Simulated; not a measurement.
Single-point calculation, with input and output: FeRuC$_{4}$N$_{4}$ (part 1 of 2)

FeRuC$_{4}$N$_{4}$ (P-43m, 10 atoms in the cell), computed with DFT, PBE, plane waves, PAW, Ueff = 2 eV on Fe d, spin-polarised.

The structure was made by a generator, so it may or may not be a known phase. Figures and captions count atoms from 1; the log counts them from 0 in places.

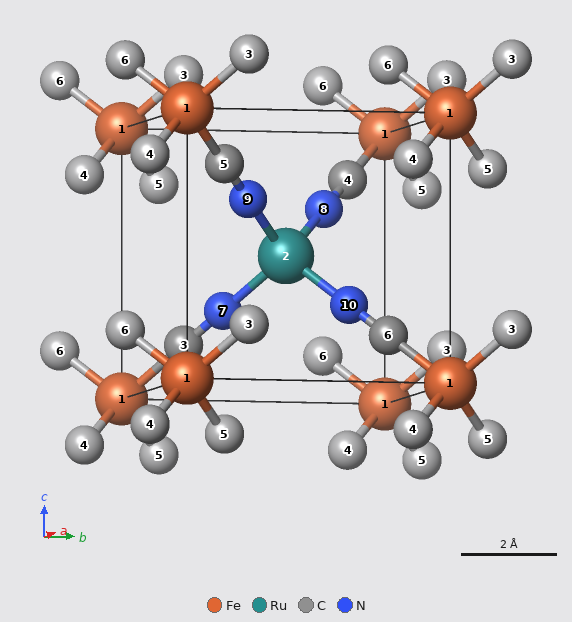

The input geometry (ball-and-stick view of the cell of the calculation, seen at an oblique angle; neighbours outside the cell are drawn fainter; atoms are numbered from 1 in the order of the input). An atom can appear more than once, as a periodic image. Near neighbours in the periodic cell (some may lie outside the picture): Fe has 4 C at 1.88 Å; Ru has 4 N at 1.91 Å; C has 1 Fe at 1.88 Å and 1 N at 1.19 Å; N has 1 C at 1.19 Å and 1 Ru at 1.91 Å.

Input file
```yaml
crystal:
  lattice:
    - [5.7539441293, 0.0, 0.0]
    - [0.0, 5.7539441293, 0.0]
    - [0.0, 0.0, 5.7539441293]
  atoms:
    - { symbol: Fe, position: [0.0, 0.0, 0.0], spin: 2.35 }
    - { symbol: Ru, position: [0.5, 0.5, 0.5], spin: -0.4 }
    - { symbol: C, position: [0.1884148953, 0.1884148953, 0.1884148953] }
    - { symbol: C, position: [0.1884148953, 0.8115851047, 0.8115851047] }
    - { symbol: C, position: [0.8115851047, 0.1884148953, 0.8115851047] }
    - { symbol: C, position: [0.8115851047, 0.8115851047, 0.1884148953] }
    - { symbol: "N", position: [0.3080495233, 0.3080495233, 0.3080495233] }
    - { symbol: "N", position: [0.3080495233, 0.6919504767, 0.6919504767] }
    - { symbol: "N", position: [0.6919504767, 0.3080495233, 0.6919504767] }
    - { symbol: "N", position: [0.6919504767, 0.6919504767, 0.3080495233] }
basis:
  ecutwfc: 420
kpoints:
  mp_grid: { grid: [8, 8, 8] }
hamiltonian:
  xc: pbe
  hubbard: { sites: [{ species: Fe, l: d, u_eff: 2.0 }], double_counting: fll }
scf:
  occupations: { method: gaussian, width: 0.1 }
output:
  forces: true
  eigenvalues: true
  stress: true
magnetization:
  spin_polarized: true
```

Machine: 1 thread of Intel Xeon (Sapphire Rapids), 16 GiB of memory available, shared host.

Launch command:
```bash
dft run input.yaml --threads 1 --pin off --max-ram 2560MiB --backend cpu --events-out ev --progress --plain --runs-dir out
```

Log
```
Fe: projections on atomic orbitals take those of the free atom [Ne] 3s2 3p6 3d6 4s2, of charge +0.00 (hamiltonian.pseudopotentials.projection_atoms); the dataset's partial waves leave at most 1.1e-6 of an orbital's norm unspanned inside its sphere
Ru: projections on atomic orbitals take those of the free atom [Ar 3d10] 4s2 4p6 4d7 5s1, of charge +0.00 (hamiltonian.pseudopotentials.projection_atoms); the dataset's partial waves leave at most 8.1e-6 of an orbital's norm unspanned inside its sphere
C: projections on atomic orbitals take those of the free atom [He] 2s2 2p2, of charge +0.00 (hamiltonian.pseudopotentials.projection_atoms); the dataset's partial waves leave at most 3.7e-9 of an orbital's norm unspanned inside its sphere
N: projections on atomic orbitals take those of the free atom [He] 2s2 2p3, of charge +0.00 (hamiltonian.pseudopotentials.projection_atoms); the dataset's partial waves leave at most 9.3e-9 of an orbital's norm unspanned inside its sphere
Engine: dft, x86_64-unknown-linux-gnu
Pseudopotentials: kind: paw
Pseudopotential: Fe, paw, valence charge 16, recommended cutoff 420 eV (normal), Fe.paw
Pseudopotential: Ru, paw, valence charge 16, recommended cutoff 420 eV (normal), Ru.paw
Pseudopotential: C, paw, valence charge 4, recommended cutoff 420 eV (normal), C.paw
Pseudopotential: N, paw, valence charge 5, recommended cutoff 420 eV (normal), N.paw
Functional definition: PBE
  parameter kappa = 0.804
  parameter beta = 0.06672455060314922
  exchange = pbe_x(kappa = kappa, mu = beta*pi^2/3)
  correlation = pbe_c(beta = beta)
Crystal: 10 atoms, lattice volume = 190.501 Å³
Basis set: ecut = 420 eV, 3743 PW (Γ), exchange–correlation on 80×80×80 points (8 copies of the dense FFT grid, shifted against one another)
Bands: 46, of which v1, the nominal top of the filled ones, is band 34 counted from 1 (33 counted from 0)
Symmetry: 24 space group operations
Space group: P-43m (ITA 215), of the structure as read, at distance tolerance 5.8e-5 Å
Magnetic group: BNS 215.70 (UNI 1572), of the structure as read, at distance tolerance 5.8e-5 Å
k-points: 35 of 512 (time reversal used)
Non-local potential: Fe, projectors of the file, l = 0: 3, l = 1: 2, l = 2: 3, l = 3: 1
Non-local potential: Ru, projectors of the file, l = 0: 3, l = 1: 2, l = 2: 2, l = 3: 1
Non-local potential: C, projectors of the file, l = 0: 2, l = 1: 2, l = 2: 1
Non-local potential: N, projectors of the file, l = 0: 2, l = 1: 2, l = 2: 1
PAW form: soft (Blöchl's): semilocal exchange-correlation on the pseudo side does not see the compensation charge
PAW one-centre angular grid: Fe, 590 points (default); XC on 64 Gauss nodes
PAW one-centre angular grid: Ru, 590 points (default); XC on 64 Gauss nodes
PAW one-centre angular grid: C, 110 points (default); XC on 64 Gauss nodes
PAW one-centre angular grid: N, 110 points (default); XC on 64 Gauss nodes
Initial density: superposition of atomic densities (chi_scale 0.1, normalization cell, long waves kept (reshape's long-wave potential 0.16 eV rms))
Starting moments: Σ|m| = 2.75 μB on 2 of 10 sites
Initial wavefunctions: pseudopotential atomic-orbital guess
Functional: x = pbe(κ = 0.804, μ = 0.2195149727645171), c = pbe(β = 0.06672455060314922)
SCF iter   1: F=—  HF=-12917.761218 eV  |F-HF|=—  |Δ(HF+E_count)|=         —  Δρ=1.97e-1 (↑9.71e-2 ↓1.97e-1)  dr2=2.76e2  dr2_m=6.17e0  M=-0.688 μB ∫|m|=1.078 μB  β_m=0.30  ethr=3.10e-3  ⟨swp⟩=6.3  Hψ=13142  notcnv=0
preconditioner: auto → none  [metal: Δε(μ)=0.003 eV  Ē_g=11.306 eV  σ=0.100 eV  W_gap=0.02  n_scr=32 (ndim 8)  ℏωp=19.4 eV  f_vac=0.186  D(μ)=18.24/eV (n_scr^D=250)  sad-step TF]
SCF iter   2: F=—  HF=-12903.248847 eV  |F-HF|=—  |Δ(HF+E_count)|=    1.45e1  Δρ=1.57e-1 (↑1.57e-1 ↓1.37e-1)  dr2=1.82e2  dr2_m=4.07e-1  M=2.000 μB ∫|m|=2.246 μB  β_m=0.30  ethr=3.10e-3  ⟨swp⟩=5.0  Hψ=9898  notcnv=0  defer=353
preconditioner: auto → Resta (q_TF=auto, 2.298 Å⁻¹)  ε∞=4.2  [insulator: Δε(μ)=0.186 eV  Ē_g=10.881 eV  σ=0.100 eV  W_gap=0.77  n_scr=32 (ndim 8)  ℏωp=19.4 eV  f_vac=0.170  D(μ)=0.26/eV (n_scr^D=0)  ε∞_Penn≈4.2]
spin=Collinear: Resta preconditioning applied to the charge; magnetization (m = ρ↑ − ρ↓) channel mixes plain (no charge-response kernel on spin).
SCF iter   3: F=—  HF=-12893.832732 eV  |F-HF|=—  |Δ(HF+E_count)|=    9.42e0  Δρ=6.28e-2 (↑4.46e-2 ↓6.28e-2)  dr2=4.66e1  dr2_m=3.62e-1  M=1.551 μB ∫|m|=1.658 μB  β_m=0.30  ethr=3.10e-3  ⟨swp⟩=3.5  Hψ=7286  notcnv=0  defer=358
SCF iter   4: F=—  HF=-12893.022489 eV  |F-HF|=—  |Δ(HF+E_count)|=   8.10e-1  Δρ=9.87e-2 (↑7.85e-2 ↓9.87e-2)  dr2=8.96e1  dr2_m=3.80e-1  M=1.999 μB ∫|m|=2.565 μB  β_m=0.30  ethr=3.10e-3  ⟨swp⟩=4.5  Hψ=7326  notcnv=0  defer=312
SCF iter   5: F=—  HF=-12891.347230 eV  |F-HF|=—  |Δ(HF+E_count)|=    1.68e0  Δρ=4.38e-2 (↑4.21e-2 ↓4.38e-2)  dr2=2.28e1  dr2_m=1.50e-1  M=1.937 μB ∫|m|=2.073 μB  β_m=0.30  ethr=3.10e-3  ⟨swp⟩=3.4  Hψ=7189  notcnv=0  defer=296
SCF iter   6: F=—  HF=-12890.456618 eV  |F-HF|=—  |Δ(HF+E_count)|=   8.91e-1  Δρ=1.78e-2 (↑1.78e-2 ↓1.61e-2)  dr2=6.48e-1  dr2_m=4.06e-1  M=1.990 μB ∫|m|=2.762 μB  β_m=1.00  ethr=3.10e-3  ⟨swp⟩=3.2  Hψ=4562  notcnv=0  defer=319
SCF iter   7: F=—  HF=-12891.203824 eV  |F-HF|=—  |Δ(HF+E_count)|=   7.47e-1  Δρ=3.87e-2 (↑3.15e-2 ↓3.87e-2)  dr2=1.18e1  dr2_m=4.00e-2  M=2.000 μB ∫|m|=2.494 μB  β_m=0.30  ethr=9.54e-4  ⟨swp⟩=3.3  Hψ=6762  notcnv=0  defer=286
SCF iter   8: F=—  HF=-12890.652199 eV  |F-HF|=—  |Δ(HF+E_count)|=   5.52e-1  Δρ=1.14e-2 (↑1.14e-2 ↓5.08e-3)  dr2=9.88e-2  dr2_m=1.14e-1  M=2.000 μB ∫|m|=3.143 μB  β_m=1.00  ethr=9.54e-4  ⟨swp⟩=3.3  Hψ=6372  notcnv=0  defer=291
SCF iter   9: F=—  HF=-12890.711733 eV  |F-HF|=—  |Δ(HF+E_count)|=   5.95e-2  Δρ=6.21e-3 (↑4.56e-3 ↓6.21e-3)  dr2=2.39e-2  dr2_m=4.84e-2  M=2.000 μB ∫|m|=3.506 μB  β_m=1.00  ethr=1.45e-4  ⟨swp⟩=2.2  Hψ=4158  notcnv=0  defer=246
SCF iter  10: F=—  HF=-12890.771390 eV  |F-HF|=—  |Δ(HF+E_count)|=   5.97e-2  Δρ=5.56e-3 (↑5.56e-3 ↓3.33e-3)  dr2=1.60e-1  dr2_m=3.56e-3  M=2.000 μB ∫|m|=3.573 μB  β_m=1.00  ethr=3.52e-5  ⟨swp⟩=2.8  Hψ=5845  notcnv=0  defer=246
SCF iter  11: F=—  HF=-12890.818285 eV  |F-HF|=—  |Δ(HF+E_count)|=   4.69e-2  Δρ=4.87e-3 (↑2.66e-3 ↓4.87e-3)  dr2=2.05e-2  dr2_m=2.44e-2  M=2.000 μB ∫|m|=3.797 μB  β_m=1.00  ethr=3.52e-5  ⟨swp⟩=2.6  Hψ=6119  notcnv=0  defer=241
SCF iter  12: F=—  HF=-12890.844788 eV  |F-HF|=—  |Δ(HF+E_count)|=   2.65e-2  Δρ=4.33e-3 (↑7.48e-4 ↓4.33e-3)  dr2=4.50e-2  dr2_m=1.07e-2  M=2.000 μB ∫|m|=3.961 μB  β_m=1.00  ethr=3.02e-5  ⟨swp⟩=1.4  Hψ=3696  notcnv=0  defer=224
SCF iter  13: F=—  HF=-12890.867596 eV  |F-HF|=—  |Δ(HF+E_count)|=   2.28e-2  Δρ=3.47e-3 (↑4.67e-4 ↓3.47e-3)  dr2=3.68e-2  dr2_m=5.60e-3  M=2.000 μB ∫|m|=4.071 μB  β_m=0.30  ethr=3.02e-5  ⟨swp⟩=1.3  Hψ=3106  notcnv=0  defer=224
Mixer restart at iter 13: flushing history
spin-set hold released at iteration 13 (site moments contracting): the magnetisation degrees of freedom join the quasi-Newton model from the next iteration; the mixer history was flushed
SCF iter  14: F=—  HF=-12890.896998 eV  |F-HF|=—  |Δ(HF+E_count)|=   2.94e-2  Δρ=4.00e-3 (↑4.00e-3 ↓3.33e-3)  dr2=1.25e-1  dr2_m=1.05e-3  M=2.000 μB ∫|m|=3.966 μB  β_m=0.32  ethr=3.02e-5  ⟨swp⟩=2.1  Hψ=5817  notcnv=0  defer=224
SCF iter  15: F=—  HF=-12890.924861 eV  |F-HF|=—  |Δ(HF+E_count)|=   2.79e-2  Δρ=1.22e-2 (↑1.98e-3 ↓1.22e-2)  dr2=5.66e-1  dr2_m=4.62e-2  M=2.000 μB ∫|m|=4.335 μB  β_m=0.02  ethr=3.02e-5  ⟨swp⟩=2.5  Hψ=6266  notcnv=0  defer=227  recentre
SCF iter  16: F=—  HF=-12890.899405 eV  |F-HF|=—  |Δ(HF+E_count)|=   2.55e-2  Δρ=2.32e-3 (↑2.32e-3 ↓1.41e-3)  dr2=1.47e-3  dr2_m=5.84e-3  M=2.000 μB ∫|m|=4.093 μB  β_m=0.04  ethr=3.02e-5  ⟨swp⟩=2.2  Hψ=6233  notcnv=0  defer=242
SCF iter  17: F=—  HF=-12890.906879 eV  |F-HF|=—  |Δ(HF+E_count)|=   7.47e-3  Δρ=2.20e-3 (↑1.13e-3 ↓2.20e-3)  dr2=6.18e-3  dr2_m=4.59e-3  M=2.000 μB ∫|m|=4.190 μB  β_m=0.06  ethr=2.15e-6  ⟨swp⟩=2.0  Hψ=4789  notcnv=0  defer=242
SCF iter  18: F=—  HF=-12890.925518 eV  |F-HF|=—  |Δ(HF+E_count)|=   1.86e-2  Δρ=1.28e-3 (↑1.28e-3 ↓7.13e-4)  dr2=6.67e-4  dr2_m=1.54e-3  M=2.000 μB ∫|m|=4.301 μB  β_m=0.16  ethr=2.15e-6  ⟨swp⟩=2.5  Hψ=5512  notcnv=0  defer=242
SCF iter  19: F=—  HF=-12890.932436 eV  |F-HF|=—  |Δ(HF+E_count)|=   6.92e-3  Δρ=7.11e-4 (↑3.34e-4 ↓7.11e-4)  dr2=2.11e-3  dr2_m=2.64e-4  M=2.000 μB ∫|m|=4.489 μB  β_m=0.38  ethr=9.81e-7  ⟨swp⟩=2.8  Hψ=6517  notcnv=0  defer=251
SCF iter  20: F=—  HF=-12890.932764 eV  |F-HF|=—  |Δ(HF+E_count)|=   3.29e-4  Δρ=6.22e-4 (↑1.43e-4 ↓6.22e-4)  dr2=8.44e-4  dr2_m=1.94e-4  M=2.000 μB ∫|m|=4.484 μB  β_m=0.69  ethr=9.81e-7  ⟨swp⟩=1.6  Hψ=3495  notcnv=0  defer=259
SCF iter  21: F=—  HF=-12890.933508 eV  |F-HF|=—  |Δ(HF+E_count)|=   7.44e-4  Δρ=4.57e-4 (↑2.03e-4 ↓4.57e-4)  dr2=1.21e-3  dr2_m=9.68e-5  M=2.000 μB ∫|m|=4.521 μB  β_m=0.63  ethr=9.81e-7  ⟨swp⟩=2.1  Hψ=4601  notcnv=0  defer=259
SCF iter  22: F=—  HF=-12890.933602 eV  |F-HF|=—  |Δ(HF+E_count)|=   9.39e-5  Δρ=6.35e-5 (↑5.42e-5 ↓6.35e-5)  dr2=3.34e-5  dr2_m=1.33e-6  M=2.000 μB ∫|m|=4.539 μB  β_m=0.65  ethr=9.81e-7  ⟨swp⟩=2.1  Hψ=4389  notcnv=0  defer=259
SCF iter  23: F=—  HF=-12890.933608 eV  |F-HF|=—  |Δ(HF+E_count)|=   5.95e-6  Δρ=4.80e-5 (↑2.92e-5 ↓4.80e-5)  dr2=6.22e-6  dr2_m=1.26e-6  M=2.000 μB ∫|m|=4.546 μB  β_m=0.63  ethr=4.91e-8  ⟨swp⟩=2.4  Hψ=4985  notcnv=0  defer=257
SCF iter  24: F=—  HF=-12890.933609 eV  |F-HF|=—  |Δ(HF+E_count)|=   8.67e-7  Δρ=3.23e-5 (↑9.26e-6 ↓3.23e-5)  dr2=2.82e-6  dr2_m=3.48e-7  M=2.000 μB ∫|m|=4.548 μB  β_m=0.80  ethr=9.14e-9  ⟨swp⟩=2.0  Hψ=4623  notcnv=0  defer=257
SCF iter  25: F=—  HF=-12890.933609 eV  |F-HF|=—  |Δ(HF+E_count)|=   5.62e-7  Δρ=7.54e-6 (↑7.54e-6 ↓4.72e-6)  dr2=3.23e-7  dr2_m=7.92e-9  M=2.000 μB ∫|m|=4.549 μB  β_m=0.90  ethr=4.14e-9  ⟨swp⟩=2.1  Hψ=4584  notcnv=0  defer=257
SCF iter  26: F=—  HF=-12890.933609 eV  |F-HF|=—  |Δ(HF+E_count)|=   8.46e-8  Δρ=7.05e-6 (↑2.83e-6 ↓7.05e-6)  dr2=2.38e-7  dr2_m=9.53e-9  M=2.000 μB ∫|m|=4.548 μB  β_m=0.95  ethr=4.76e-10  ⟨swp⟩=2.1  Hψ=4234  notcnv=0  defer=257
SCF iter  27: F=-12890.933609 eV  HF=-12890.933609 eV  |F-HF|=2.45e-9  |Δ(HF+E_count)|=   5.39e-9  Δρ=8.39e-7 (↑4.33e-7 ↓8.39e-7)  dr2=5.23e-9  dr2_m=2.08e-10  M=2.000 μB ∫|m|=4.548 μB  ethr=1.47e-10  ⟨swp⟩=9.4  Hψ=14276  notcnv=0
SCF 1 converged in 27 iterations: F = -12890.933609 eV  dr2 = 5.23e-9
  greatest PAW one-centre occupation: 1.001 electrons in one spin orbital (limit 2), on the Fe atom at site 0 (counted from 0), in its partial waves of l = 1
```

Timing: the run behind this (10 atoms in its input) took 99 s of wall time on one thread of Intel Xeon Platinum 8488C (Sapphire Rapids). The machine was shared, so the time is rough. The program was a development build.
